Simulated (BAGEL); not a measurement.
# UHF/3-21G (density fitting with qzvpp-jkfit) run of CH3AlClO (SMILES C[O][Al][Cl])

What is the vertical ionisation energy of CH3AlClO at UHF/3-21G (density fitting with qzvpp-jkfit)? 

The results are computed with BAGEL 1.2.2.

**1. The structure to begin with**

The species is CH3AlClO (7 atoms), meant as a doublet with charge 0. As SMILES, `C[O][Al][Cl]`. Geometry: relaxed at PBE0-D4/def2-TZVP. This is one conformer, not always the lowest.

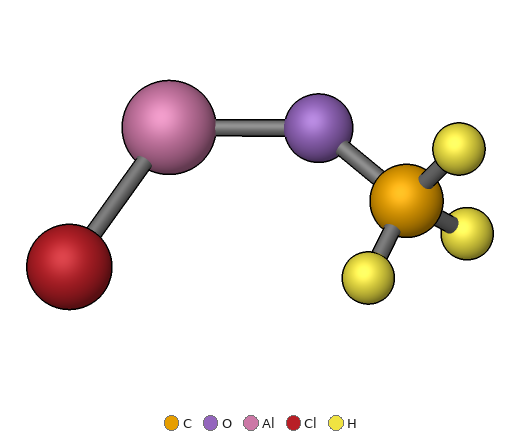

The structure, seen from a chosen angle (carbon amber, oxygen purple, aluminium pink, chlorine red, hydrogen yellow).

**2. A single-point energy at UHF/3-21G (density fitting with qzvpp-jkfit)**

Input file hf.json:

```json
{ "bagel": [

{
  "title": "molecule",
  "basis": "3-21g",
  "df_basis": "qzvpp-jkfit",
  "angstrom": "true",
  "geometry": [
    { "atom": "C", "xyz": [    0.040800,    0.884800,    0.297300 ] },
    { "atom": "O", "xyz": [    0.872500,   -0.061600,   -0.318100 ] },
    { "atom": "Al", "xyz": [    0.754800,   -1.652600,   -0.837000 ] },
    { "atom": "Cl", "xyz": [   -1.070300,   -2.695900,   -0.586200 ] },
    { "atom": "H", "xyz": [   -0.047400,    1.769900,   -0.339800 ] },
    { "atom": "H", "xyz": [   -0.964500,    0.492600,    0.485800 ] },
    { "atom": "H", "xyz": [    0.475300,    1.194800,    1.252400 ] }
  ]
},
{
  "title": "uhf",
  "nopen": 1
},
{
  "title": "print",
  "file": "orbitals.molden",
  "orbitals": "true"
}

]}
```

On the command line:

```sh
BAGEL_NUM_THREADS=1 BAGEL hf.json > hf.out
```

Output:

```text
* using 1 threads per process

  ===============================================================
  ===============================================================

  *** Geometry ***

  { "atom" : "C", "xyz" : [      0.077101,      1.672030,      0.561816 ] },
  { "atom" : "O", "xyz" : [      1.648786,     -0.116407,     -0.601122 ] },
  { "atom" : "Al", "xyz" : [      1.426365,     -3.122961,     -1.581701 ] },
  { "atom" : "Cl", "xyz" : [     -2.022574,     -5.094513,     -1.107757 ] },
  { "atom" : "H", "xyz" : [     -0.089573,      3.344626,     -0.642129 ] },
  { "atom" : "H", "xyz" : [     -1.822641,      0.930879,      0.918029 ] },
  { "atom" : "H", "xyz" : [      0.898187,      2.257845,      2.366693 ] },

  Number of auxiliary basis functions:      462

  Since a DF basis is specified, we compute 2- and 3-index integrals:
    o Being stored without compression. Storage requirement is 0.009 GB

  Number of basis functions:       50
  Number of electrons      :       47

    * METHOD: MOLECULE                             0.15

  *** Open-shell HF ***

  === Nuclear Repulsion ===
   184.9664939786

      * DIIS with orbital gradients will be used.

  === UHF iteration (3-21g) ===
      0       -811.67861407          0.04761656           0.06
      1       -811.77403130          0.03318337           0.06
      2       -811.80358620          0.02234091           0.06
      3       -811.82439391          0.00108606           0.06
      4       -811.82491934          0.00041352           0.06
      5       -811.82500923          0.00014265           0.06
      6       -811.82503311          0.00003507           0.07
      7       -811.82503551          0.00001249           0.06
      8       -811.82503589          0.00000555           0.06
      9       -811.82503597          0.00000234           0.06
     10       -811.82503598          0.00000076           0.06
     11       -811.82503598          0.00000032           0.06
     12       -811.82503598          0.00000015           0.07
     13       -811.82503598          0.00000007           0.06
     14       -811.82503598          0.00000003           0.06
     15       -811.82503598          0.00000001           0.06
     16       -811.82503598          0.00000001           0.06
    * SCF iteration converged.

    * S^2 (UHF) is 0.7534

    * Permanent dipole moment:
           (   -0.664099,    -0.638219,    -0.000587) a.u.

    * METHOD: UHF                                  1.19

    * METHOD: PRINT                                0.01

  ===============================================================
```

Run time: 1.5 s. Hardware: 1 thread of Arm Neoverse V1, shared host; peak memory 0.081 GiB.

**3. The singlet cation, same level**

Input file calc.json:

```json
{ "bagel" : [

{
  "title" : "molecule",
  "basis" : "3-21g",
  "df_basis" : "qzvpp-jkfit",
  "angstrom" : "true",
  "geometry" : [
    { "atom" : "C", "xyz" : [       0.040800,       0.884800,       0.297300 ] },
    { "atom" : "O", "xyz" : [       0.872500,      -0.061600,      -0.318100 ] },
    { "atom" : "Al", "xyz" : [       0.754800,      -1.652600,      -0.837000 ] },
    { "atom" : "Cl", "xyz" : [      -1.070300,      -2.695900,      -0.586200 ] },
    { "atom" : "H", "xyz" : [      -0.047400,       1.769900,      -0.339800 ] },
    { "atom" : "H", "xyz" : [      -0.964500,       0.492600,       0.485800 ] },
    { "atom" : "H", "xyz" : [       0.475300,       1.194800,       1.252400 ] }
  ]
},

{ "title" : "hf", "charge" : 1 },

{ "title" : "print", "file" : "orbitals.molden", "orbitals" : "true" }

]}
```

On the command line:

```sh
BAGEL_NUM_THREADS=1 BAGEL calc.json > calc.out
```

Output:

```text
* using 1 threads per process

  ===============================================================
  ===============================================================

  *** Geometry ***

  { "atom" : "C", "xyz" : [      0.077101,      1.672030,      0.561816 ] },
  { "atom" : "O", "xyz" : [      1.648786,     -0.116407,     -0.601122 ] },
  { "atom" : "Al", "xyz" : [      1.426365,     -3.122961,     -1.581701 ] },
  { "atom" : "Cl", "xyz" : [     -2.022574,     -5.094513,     -1.107757 ] },
  { "atom" : "H", "xyz" : [     -0.089573,      3.344626,     -0.642129 ] },
  { "atom" : "H", "xyz" : [     -1.822641,      0.930879,      0.918029 ] },
  { "atom" : "H", "xyz" : [      0.898187,      2.257845,      2.366693 ] },

  Number of auxiliary basis functions:      462

  Since a DF basis is specified, we compute 2- and 3-index integrals:
    o Being stored without compression. Storage requirement is 0.009 GB

  Number of basis functions:       50
  Number of electrons      :       47

    * METHOD: MOLECULE                             0.16

  *** RHF ***

  === Nuclear Repulsion ===
   184.9664939786

      * DIIS with orbital gradients will be used.

  === RHF iteration (3-21g) ===
      0       -811.38089880          0.02274523           0.03
      1       -811.46764843          0.01586716           0.03
      2       -811.50874776          0.00163306           0.03
      3       -811.50976860          0.00050544           0.03
      4       -811.50992731          0.00019525           0.03
      5       -811.50997377          0.00007040           0.03
      6       -811.50998108          0.00001822           0.03
      7       -811.50998142          0.00000628           0.03
      8       -811.50998144          0.00000262           0.03
      9       -811.50998145          0.00000134           0.03
     10       -811.50998145          0.00000055           0.03
     11       -811.50998145          0.00000019           0.03
     12       -811.50998145          0.00000009           0.03
     13       -811.50998145          0.00000004           0.03
     14       -811.50998145          0.00000001           0.03
     15       -811.50998145          0.00000001           0.03
    * SCF iteration converged.

    * Permanent dipole moment:
           (   -1.991338,     0.542925,     0.863488) a.u.

    * METHOD: HF                                   0.61

    * METHOD: PRINT                                0.01

  ===============================================================
```

Run time: 0.91 s. Hardware: 1 thread of Arm Neoverse V1, shared host; peak memory 0.081 GiB.

**4. Summary of results**

Level: UHF/3-21G (density fitting with qzvpp-jkfit).

```
                                          quantity          value
                    doublet CH3AlClO: total energy  -811.82504 Eh
                   doublet CH3AlClO: dipole moment         2.34 D
                            doublet CH3AlClO: ⟨S²⟩          0.753
                      singlet cation: total energy  -811.50998 Eh
                       singlet cation: HOMO energy      -17.08 eV
                       singlet cation: LUMO energy       -7.95 eV
                     singlet cation: HOMO–LUMO gap        9.14 eV
vertical ionisation energy (to the singlet cation)       8.573 eV
```

What this shows: The vertical ionisation energy comes to 8.57 eV (198 kcal/mol). Only the singlet of the ionised species was computed; a triplet could lie lower.
